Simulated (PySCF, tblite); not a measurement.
# C6H9FSeSi: geometry, infrared bands and NMR shifts

Aim: predict the infrared bands and NMR shifts of C6H9FSeSi (`C#C[C@@H]1[SiH2][C@@H](F)[C@H]1[Se]C`).

Programs: tblite 0.8.0 and PySCF 2.14.0, with density-fitted response routines of our own. Each step states its level of theory. These are calculated values for one molecule in the gas phase, unless marked as measured. Atoms count from 0, in the outputs and in this text.

## Step 1: The starting structure

18 atoms, charge 0, multiplicity 1; geometry from: force field or distance geometry start.

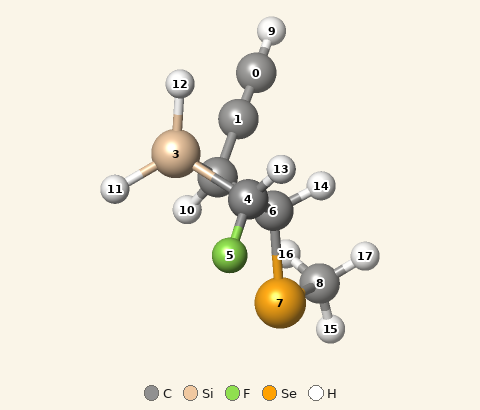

The starting geometry (carbon grey, silicon light orange, fluorine green, selenium orange, hydrogen white), atoms numbered.

## Step 2: Optimising the geometry with GFN2-xTB

What the job is given:

```
{"job": {"kind": "relax", "xc": "GFN2-xTB", "basis": "xTB"}, "charge": 0, "multiplicity": 1}
C     -1.557900     2.148000    -1.277100
C     -1.133900     1.074500    -0.979500
C     -0.583400    -0.249100    -0.594300
Si    -1.880200    -1.282400     0.234600
C     -0.579200    -1.073500     1.558100
F     -0.006000    -2.287300     1.874000
C      0.306600    -0.189100     0.646800
Se     2.089800    -0.949700     0.317400
C      2.678200     0.622600    -0.660600
H     -1.954600     3.098400    -1.540500
H     -0.136400    -0.771700    -1.463800
H     -1.938600    -2.663500    -0.284600
H     -3.122800    -0.555900     0.558600
H     -0.953500    -0.533200     2.441400
H      0.392400     0.839600     1.082900
H      3.722100     0.484300    -0.972100
H      2.037700     0.781600    -1.554100
H      2.611000     1.512800    -0.005400
```

The run is started by

```
$ OMP_NUM_THREADS=1 python probes_run.py task.json out
```

This one command runs all jobs of the session in turn.

The program printed:

```text
step      E/eV     max force
  0    -733.34984    2.703
  1    -733.45683    3.929
  2    -733.52667    2.583
  3    -733.58921    0.584
  4    -733.62443    0.450
  5    -733.66611    0.744
  6    -733.67983    0.302
  7    -733.68669    0.160
  8    -733.69158    0.336
  9    -733.69738    0.344
 10    -733.70174    0.171
 11    -733.70550    0.160
 12    -733.70897    0.255
 13    -733.71223    0.280
 14    -733.71461    0.146
 15    -733.71601    0.082
 16    -733.71700    0.121
 17    -733.71801    0.152
 18    -733.71900    0.106
 19    -733.71985    0.067
 20    -733.72053    0.056
 21    -733.72114    0.071
 22    -733.72177    0.073
 23    -733.72253    0.075
 24    -733.72344    0.087
 25    -733.72436    0.079
 26    -733.72512    0.061
 27    -733.72571    0.066
 28    -733.72620    0.075
 29    -733.72664    0.072
 30    -733.72701    0.054
 31    -733.72726    0.034
 32    -733.72744    0.039
 33    -733.72762    0.036
 34    -733.72779    0.033
 35    -733.72791    0.024
 36    -733.72798    0.017
 37    -733.72803    0.019
 38    -733.72809    0.019
 39    -733.72816    0.025
 40    -733.72824    0.021
 41    -733.72831    0.026
 42    -733.72839    0.028
 43    -733.72845    0.023
 44    -733.72850    0.016
 45    -733.72853    0.015
 46    -733.72856    0.018
 47    -733.72861    0.026
 48    -733.72869    0.029
 49    -733.72878    0.025
 50    -733.72885    0.019
 51    -733.72892    0.017
 52    -733.72900    0.028
 53    -733.72914    0.040
 54    -733.72931    0.038
 55    -733.72948    0.035
 56    -733.72964    0.034
 57    -733.72981    0.041
 58    -733.73001    0.051
 59    -733.73018    0.038
 60    -733.73027    0.023
 61    -733.73032    0.018
 62    -733.73038    0.024
 63    -733.73047    0.036
 64    -733.73060    0.036
 65    -733.73071    0.031
 66    -733.73079    0.024
 67    -733.73086    0.022
 68    -733.73096    0.031
 69    -733.73112    0.048
 70    -733.73134    0.055
 71    -733.73158    0.043
 72    -733.73181    0.036
 73    -733.73202    0.043
 74    -733.73226    0.050
 75    -733.73255    0.072
 76    -733.73283    0.047
 77    -733.73306    0.039
 78    -733.73326    0.051
 79    -733.73342    0.037
 80    -733.73356    0.029
 81    -733.73368    0.021
 82    -733.73378    0.022
 83    -733.73386    0.027
 84    -733.73401    0.035
 85    -733.73421    0.030
 86    -733.73441    0.028
 87    -733.73455    0.021
 88    -733.73463    0.027
 89    -733.73470    0.029
 90    -733.73483    0.029
 91    -733.73504    0.044
 92    -733.73533    0.052
 93    -733.73561    0.044
 94    -733.73584    0.039
 95    -733.73604    0.032
 96    -733.73627    0.043
 97    -733.73654    0.044
 98    -733.73678    0.026
 99    -733.73695    0.028
100    -733.73710    0.030
101    -733.73728    0.034
102    -733.73747    0.033
103    -733.73763    0.036
104    -733.73778    0.037
105    -733.73792    0.041
106    -733.73809    0.037
107    -733.73828    0.032
108    -733.73857    0.035
109    -733.73883    0.037
110    -733.73917    0.035
111    -733.73946    0.040
112    -733.73963    0.038
113    -733.73980    0.031
114    -733.73991    0.025
115    -733.74008    0.018
116    -733.74021    0.021
117    -733.74033    0.019
118    -733.74038    0.018
119    -733.74042    0.016
120    -733.74047    0.016
121    -733.74053    0.018
122    -733.74060    0.020
123    -733.74067    0.021
124    -733.74072    0.017
125    -733.74078    0.018
126    -733.74083    0.017
127    -733.74087    0.012
128    -733.74090    0.010
129    -733.74092    0.010
130    -733.74094    0.009
```

Hardware: 1 thread of Arm Neoverse N1, shared host.

Along the way: (not every step is listed)

| step | energy from step 0 (eV) | largest force (eV/Å) |
| --- | --- | --- |
| 0 | 0.0000 | 2.7032 |
| 1 | -0.1070 | 3.9294 |
| 2 | -0.1768 | 2.5830 |
| 3 | -0.2394 | 0.5836 |
| 4 | -0.2746 | 0.4499 |
| 5 | -0.3163 | 0.7438 |
| 6 | -0.3300 | 0.3018 |
| 7 | -0.3369 | 0.1603 |
| 8 | -0.3417 | 0.3363 |
| 19 | -0.3700 | 0.0666 |
| 30 | -0.3772 | 0.0541 |
| 41 | -0.3785 | 0.0265 |
| 52 | -0.3792 | 0.0284 |
| 63 | -0.3806 | 0.0357 |
| 74 | -0.3824 | 0.0504 |
| 85 | -0.3844 | 0.0303 |
| 96 | -0.3864 | 0.0426 |
| 107 | -0.3884 | 0.0318 |
| 118 | -0.3905 | 0.0176 |
| 125 | -0.3909 | 0.0185 |
| 126 | -0.3910 | 0.0175 |
| 127 | -0.3910 | 0.0122 |
| 128 | -0.3911 | 0.0102 |
| 129 | -0.3911 | 0.0099 |
| 130 | -0.3911 | 0.0093 |

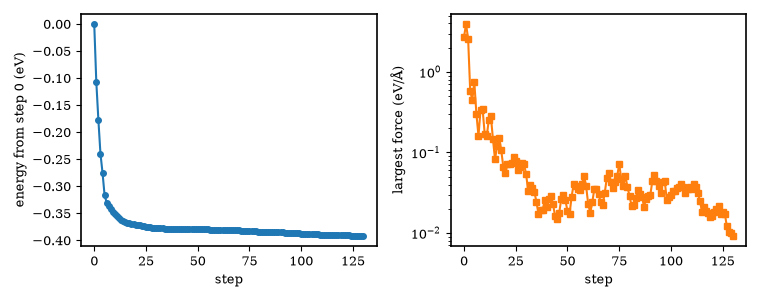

Energy and force, step by step.

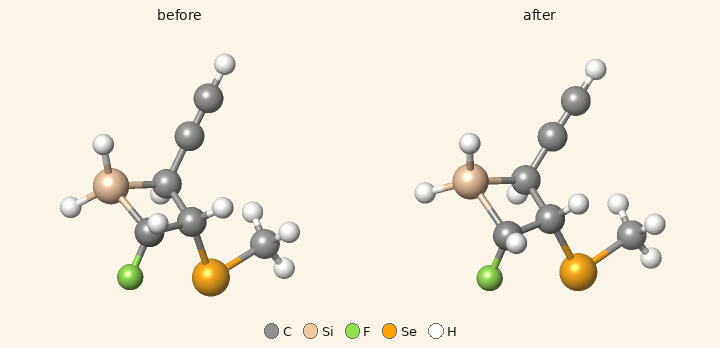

The geometry before (left) and after (right).

Distances of close pairs at the start and the end, largest changes first:

```
   bond  before (Å)  after (Å)  change (Å)
 C2–Si3       1.854      1.933      +0.080
 Si3–C4       1.868      1.930      +0.062
  C1–C2       1.484      1.435      -0.050
 C6–H14       1.121      1.093      -0.027
 C8–H16       1.111      1.087      -0.024
Si3–H11       1.477      1.455      -0.022
  C2–C6       1.528      1.549      +0.020
 C8–H17       1.107      1.087      -0.020
```

The final coordinates are the input of the step that follows.

## Step 3: Harmonic vibrations with GFN2-xTB

What the job is given:

```
{"job": {"kind": "ir", "xc": "GFN2-xTB", "basis": "xTB"}, "charge": 0, "multiplicity": 1}
C     -1.232384     2.089578    -1.587983
C     -0.990326     0.999239    -1.153588
C     -0.684469    -0.285421    -0.593047
Si    -2.046641    -1.251566     0.380914
C     -0.515104    -1.267347     1.555354
F      0.149485    -2.487042     1.517700
C      0.210280    -0.249242     0.670642
Se     2.095504    -0.765267     0.361538
C      2.579822     0.864819    -0.593187
H     -1.450376     3.035031    -1.986239
H     -0.229581    -0.913178    -1.366106
H     -2.426566    -2.555010    -0.141693
H     -3.134892    -0.417769     0.879180
H     -0.575680    -0.996884     2.611682
H      0.213601     0.744262     1.127130
H      3.604162     0.748044    -0.933227
H      1.917985     0.997328    -1.445371
H      2.506419     1.716742     0.077980
```

The program printed:

```text
mode    cm-1     km/mol
  1      32.2      2.82
  2      56.8      1.71
  3      91.5      0.36
  4     125.8      0.91
  5     132.0      1.12
  6     146.0      0.04
  7     184.7      3.40
  8     224.6      3.58
  9     236.4      0.50
 10     318.7      7.17
 11     354.8      1.00
 12     402.7      5.06
 13     457.6     21.09
 14     478.6     46.04
 15     569.7     16.49
 16     575.7     13.34
 17     602.8     74.72
 18     620.3    136.38
 19     648.9     22.42
 20     698.9     46.10
 21     705.6     46.23
 22     720.7     76.05
 23     740.6    193.64
 24     874.4     23.67
 25     886.3      6.35
 26     921.1      9.34
 27     971.0     13.41
 28    1050.0     29.42
 29    1060.1     19.55
 30    1090.0     17.62
 31    1126.5     10.15
 32    1145.2     15.61
 33    1190.5      5.39
 34    1264.8     19.16
 35    1272.4      4.17
 36    1295.2     11.92
 37    1438.9      6.20
 38    1442.2      4.32
 39    2276.4     29.05
 40    2314.2    262.27
 41    2346.8    293.05
 42    2918.3     11.49
 43    2928.7     13.30
 44    2945.8     49.99
 45    3008.3      9.60
 46    3014.6     14.87
 47    3041.9     12.90
 48    3396.8      5.26
```

Which atoms move in the most intense modes:

| cm⁻¹ | km/mol | atoms |
| --- | --- | --- |
| 603 | 74.7 | H12 34 %, H11 24 %, H9 21 % |
| 620 | 136.4 | H9 48 %, H12 14 %, H11 12 %, Si3 11 % |
| 706 | 46.2 | C6 26 %, H9 16 %, C2 14 % |
| 721 | 76.0 | C6 23 %, H12 21 %, C2 17 % |
| 741 | 193.6 | H11 21 %, Si3 19 %, C2 18 %, H12 18 % |
| 2314 | 262.3 | H12 96 % |
| 2347 | 293.1 | H11 95 % |
| 2946 | 50.0 | H13 82 %, H14 11 % |

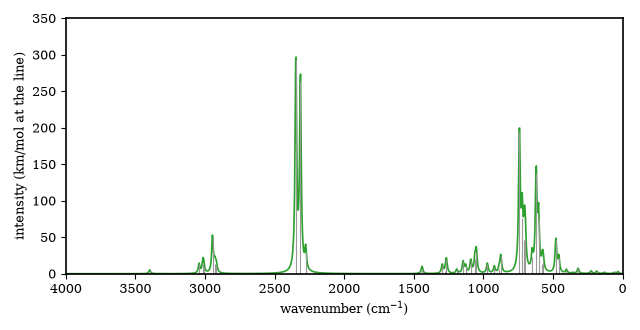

The infrared spectrum from these modes, unscaled. Lines are broadened to a width of 14 cm⁻¹ (Lorentzian).

## Step 4: Shielding tensors: PBE0/pcSseg-1

Settings changed since step 3:

```diff
@@ -1,2 +1,2 @@
-{"job": {"kind": "ir", "xc": "GFN2-xTB", "basis": "xTB"}, "charge": 0, "multiplicity": 1}
+{"job": {"kind": "nmr", "xc": "PBE0", "basis": "pcSseg-1"}, "charge": 0, "multiplicity": 1}
 C     -1.232384     2.089578    -1.587983
```

With the program's defaults for keys left out, this is: GIAO PBE0/pcSseg-1 NMR shielding, non-relativistic, gas phase.

The program printed:

```text
coarse grid: 72376 points
cycle   1  E = -3023.6685059245  dE =  6.960e-02  |g| = 8.540e-01  |ddm| = 4.210e+00
cycle   2  E = -3023.6471992107  dE =  2.131e-02  |g| = 8.016e-01  |ddm| = 1.233e+00
cycle   3  E = -3023.7364951319  dE = -8.930e-02  |g| = 2.215e-01  |ddm| = 7.883e-01
cycle   4  E = -3023.7435893473  dE = -7.094e-03  |g| = 6.106e-02  |ddm| = 1.900e-01
cycle   5  E = -3023.7441698954  dE = -5.805e-04  |g| = 2.885e-02  |ddm| = 7.640e-02
cycle   6  E = -3023.7443723753  dE = -2.025e-04  |g| = 6.658e-03  |ddm| = 2.769e-02
cycle   7  E = -3023.7443826729  dE = -1.030e-05  |g| = 1.865e-03  |ddm| = 7.139e-03
cycle   8  E = -3023.7443835360  dE = -8.630e-07  |g| = 6.151e-04  |ddm| = 2.487e-03
final grid: 152200 points
cycle   9  E = -3023.7444263981  dE =  1.647e-08  |g| = 8.594e-04  |ddm| = 2.930e-03
cycle  10  E = -3023.7444261793  dE =  2.188e-07  |g| = 1.281e-03  |ddm| = 1.957e-03
cycle  11  E = -3023.7444265699  dE = -3.906e-07  |g| = 1.601e-04  |ddm| = 1.166e-03
cycle  12  E = -3023.7444265761  dE = -6.205e-09  |g| = 3.337e-05  |ddm| = 1.398e-04
cycle  13  E = -3023.7444265764  dE = -2.701e-10  |g| = 6.944e-06  |ddm| = 3.946e-05
converged SCF energy = -3023.7444265764

GIAO shielding tensors (ppm)
atom      isotropic    diamagn.    paramagn.     s11        s22        s33       span
  0 C      107.178     258.348    -151.170     42.627     51.772    227.133    184.506
  1 C       95.629     256.383    -160.754    -11.230     -0.662    298.780    310.010
  2 C      157.811     252.019     -94.209    134.971    151.502    186.958     51.988
  3 Si     380.655     879.004    -498.349    344.718    380.511    416.737     72.019
  4 C       93.439     247.055    -153.617     54.721     83.016    142.579     87.857
  5 F      410.490     473.598     -63.108    342.277    397.315    491.878    149.601
  6 C      123.659     248.297    -124.638     96.119    132.990    141.867     45.748
  7 Se    1448.760    2996.917   -1548.157    858.357   1451.240   2036.682   1178.325
  8 C      173.604     247.807     -74.203    159.858    174.801    186.153     26.295
  9 H       29.749      34.299      -4.550     24.883     25.169     39.195     14.312
 10 H       28.386      29.402      -1.015     25.784     29.207     30.168      4.384
 11 H       26.725      28.065      -1.340     23.764     24.223     32.188      8.424
 12 H       26.994      28.262      -1.268     24.231     25.041     31.710      7.479
 13 H       26.432      29.704      -3.272     22.407     27.179     29.711      7.304
 14 H       27.762      32.537      -4.775     24.993     27.217     31.075      6.081
 15 H       30.056      28.150       1.906     24.278     26.517     39.373     15.095
 16 H       28.990      30.358      -1.368     22.286     28.450     36.235     13.949
 17 H       29.389      29.774      -0.385     24.164     26.560     37.444     13.280
```

It took 1.7 min on 1 thread of Arm Neoverse N1, shared host; peak memory 1.1 GiB.

Shifts follow as δ = σ(reference) − σ, with reference shieldings (ppm) from runs at the same level and on the same kind of geometry: ¹H TMS 31.72, ¹³C TMS 186.9, ²⁹Si TMS 349.2, ¹⁹F CFCl3 170.9, ⁷⁷Se Me2Se 1758. The references are single molecules in the gas phase, so shifts against H2O, NH3, PH3, H3PO4 or CFCl3 are not on the usual liquid scales and can be off by tens of ppm. Atoms listed in one row are averaged.

```
        atoms                                                environment  σ (ppm)  δ (ppm)
           C4                                  sp3 CH bonded to F and Si     93.4     93.5
           C1                                              alkyne carbon     95.6     91.3
           C0                                     terminal alkyne carbon    107.2     79.7
           C6                                        sp3 CH bonded to Se    123.7     63.3
           C2                            propargylic sp3 CH bonded to Si    157.8     29.1
           C8                                 methyl carbon bonded to Se    173.6     13.3
          H13                   hydrogen on an sp3 CH bonded to F and Si    26.43     5.28
          H11  hydrogen on a silicon bonded to 2 C, in a 4-membered ring    26.73     4.99
          H12  hydrogen on a silicon bonded to 2 C, in a 4-membered ring    26.99     4.72
          H14                         hydrogen on an sp3 CH bonded to Se    27.76     3.96
          H10              hydrogen on a propargylic sp3 CH bonded to Si    28.39     3.33
H15, H16, H17                   hydrogen on a methyl carbon bonded to Se    29.48     2.24
           H9                       hydrogen on a terminal alkyne carbon    29.75     1.97
          Si3           silicon bonded to 2 C, 2 H, in a 4-membered ring    380.7    -31.5
           F5                                  fluorine on an sp3 carbon    410.5   -239.5
          Se7                                     selenium bonded to 2 C     1449      310
```

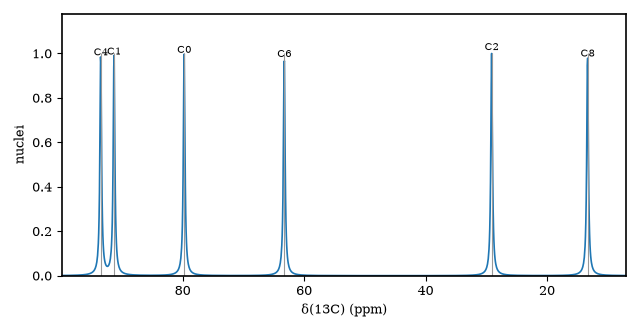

¹³C lines at the computed shifts, without couplings. Lines are broadened to a width of 0.32 ppm (Lorentzian).

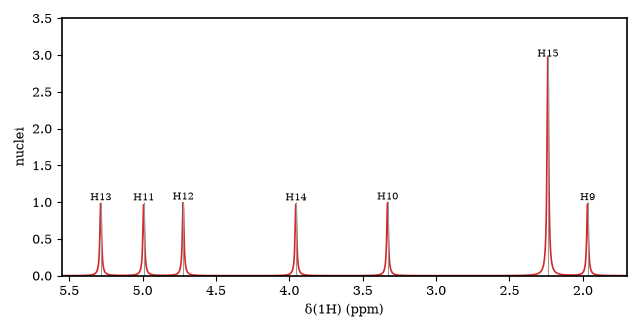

¹H lines at the computed shifts, without couplings. Lines are broadened to a width of 0.01 ppm (Lorentzian).

The run also stored atomic charges by several schemes (e):

```csv
atoms,Mulliken,IAO,Hirshfeld,ESP fit
C0,-0.41,-0.27,-0.13,-0.49
C1,0.33,-0.03,-0.05,0.03
C2,-0.45,-0.39,-0.11,-0.03
Si3,0.69,0.75,0.37,0.36
C4,0.05,-0.08,-0.03,-0.07
F5,-0.33,-0.32,-0.11,-0.15
C6,-0.35,-0.23,-0.05,-0.40
Se7,-0.04,0.15,0.03,-0.03
C8,-0.34,-0.54,-0.14,-0.57
```

ESP fit charges:

C0 -0.49; C1 0.03; C2 -0.03; Si3 0.36; C4 -0.07; F5 -0.15; C6 -0.40; Se7 -0.03; C8 -0.57; H9 0.31; H10 0.13; H11 -0.04; H12 -0.05; H13 0.14; H14 0.27; H15 0.23; H16 0.19; H17 0.18

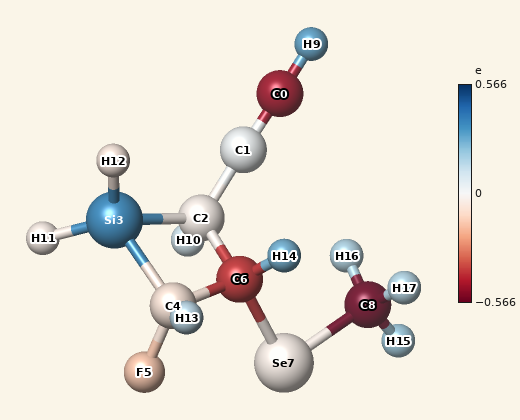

ESP fit charges, as colours on the atoms.

Mayer bond orders: C0–C1 2.47, C1–C2 1.05, C2–Si3 0.85, Si3–C4 0.88, C4–F5 0.84, C4–C6 0.94, C6–Se7 1.01, Se7–C8 1.02, C6–C2 0.88.

Ring of atoms C2, Si3, C4, C6: NICS(0) 1.1, NICS(1) -0.7, NICS(1)zz 5.8 ppm (means of both faces).

## Step 5: Summary of results

| quantity | value |
| --- | --- |
| strongest single infrared mode (GFN2-xTB) | 2347 cm⁻¹, 293 km/mol |
| zero-point energy (GFN2-xTB) | 77.7 kcal/mol |
| ¹³C shifts against TMS (PBE0/pcSseg-1) | 93.5, 91.3, 79.7, 63.3, 29.1, 13.3 ppm |
| ¹H shifts against TMS (PBE0/pcSseg-1, means over atoms taken as alike) | 5.28, 4.99, 4.72, 3.96, 3.33, 2.24, 1.97 ppm |
| ²⁹Si shifts against TMS (PBE0/pcSseg-1) | -31.5 ppm |
| ¹⁹F shifts against CFCl3 (PBE0/pcSseg-1) | -239.5 ppm |
| ⁷⁷Se shifts against Me2Se (PBE0/pcSseg-1) | 310 ppm |

What this shows: Relaxing lowered the energy by 0.391 eV in 130 steps; the close pair that moved most is C2–Si3, from 1.854 to 1.933 Å. All 48 modes are real, so the xTB geometry is a minimum. The strongest single mode, at 2347 cm⁻¹, moves mainly H11. Unscaled tight-binding wavenumbers are off by several per cent, some by more. Its intensities can rank the bands wrongly. C4 (sp3 CH bonded to F and Si) lies farthest downfield among carbon, at 93.5 ppm; pulled downfield by the heteroatom. H13 (hydrogen on an sp3 CH bonded to F and Si) lies farthest downfield among hydrogen, at 5.28 ppm; its carbon carries F, hence the downfield position. At PBE0/pcSseg-1: The widest tensor belongs to Se7: span 1178 ppm, with a paramagnetic part of -1548 ppm. Spin-orbit coupling is left out, which matters for shieldings and couplings at and beside the heavy atoms.
